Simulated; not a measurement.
The calculation's input:

```
crystal:
  lattice:
    - [4.0241507803, 0.0, 0.0]
    - [-2.0120753902, 3.4850168044, 0.0]
    - [0.0, 0.0, 18.6752061101]
  atoms:
    - { symbol: Ga, position: [0.3333333333, 0.6666666667, 0.276726768] }
    - { symbol: As, position: [0.6666666667, 0.3333333333, 0.240961196] }
    - { symbol: Ga, position: [1.3333333333, 0.5555555556, 0.4612497275] }
    - { symbol: As, position: [1.0, 0.8888888889, 0.4259939373] }
basis:
  ecutwfc: 420
kpoints:
  mp_grid: { grid: [9, 9, 1] }
hamiltonian:
  xc: pbe
  pseudopotentials: { kind: paw, paw: { folder: soft_1 } }
  dispersion: d3bj
scf:
  occupations: { method: gaussian, width: 0.05 }
output:
  forces: true
  eigenvalues: true
  write_density: true
  write_potential: true
  elf: true
  volumetric_format: npy
relax:
  adjacent_minimum: "off"
  f_tol: 0.003
  max_steps: 20
  constraints: [{ site: 1 }, { sites: [0, 2, 3], fix: xy }]
efield:
  axis: 3
  dipole_correction: true
  ramp_width: 0.04
```

Launched as:

```sh
dft run input.yaml --threads 1 --pin off --max-ram 3072MiB --backend cpu --events-out ev --progress --plain --runs-dir out
```

The fields are those of the run's last geometry, not of the input's.

A point of a scan over the structure, not its minimum; PAW files of the earlier set (soft_1).

Theory: DFT PBE+D3(BJ), scalar-relativistic, plane waves, PAW.

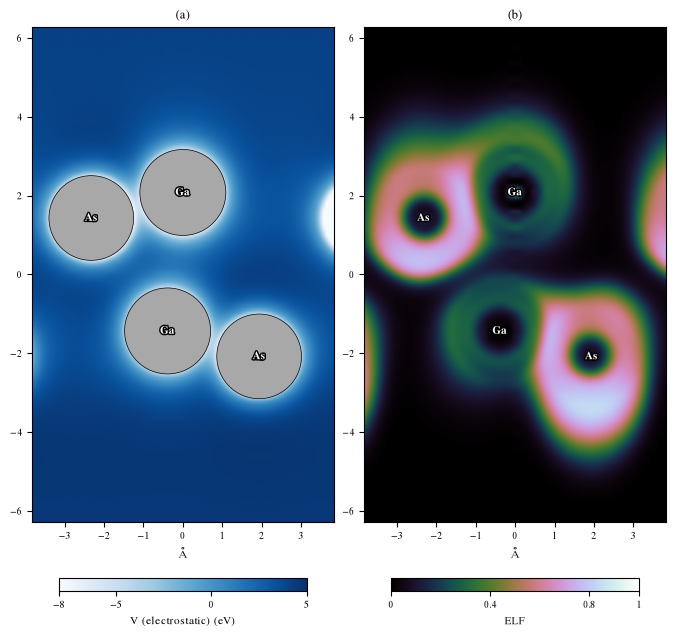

GaAs (slab). (a) electrostatic potential energy of an electron; (b) electron localisation function on the (110) plane of the calculation cell, a cut from vacuum to vacuum. Grey discs cover the atomic cores in the potential map.

In a PAW calculation such maps are meaningful between the atoms, not at the nuclei.

Question: Read the bonding off the picture.

Answer: Atoms in the plane: Ga and As. Ga–As (2.41 Å): the ELF is about 0.70 at the midpoint. The ELF also peaks beside As, away from the bonds: lone-pair regions. Outside the cores the potential energy rises away from the atoms and is highest in the vacuum; its zero is arbitrary.

Question: Metal or insulator at this level of theory?

Answer: It is gapped, with a Kohn–Sham gap of 0.47 eV on the k-point mesh (the band edges may lie off the mesh, which would make the gap smaller).

Timing: the PBE+D3(BJ) relaxation behind this (4 atoms in its input) took 1.9 min on one thread of Intel Xeon Platinum 8488C (Sapphire Rapids), with a peak memory of 0.66 GiB. The host was shared, and the program was a development build.
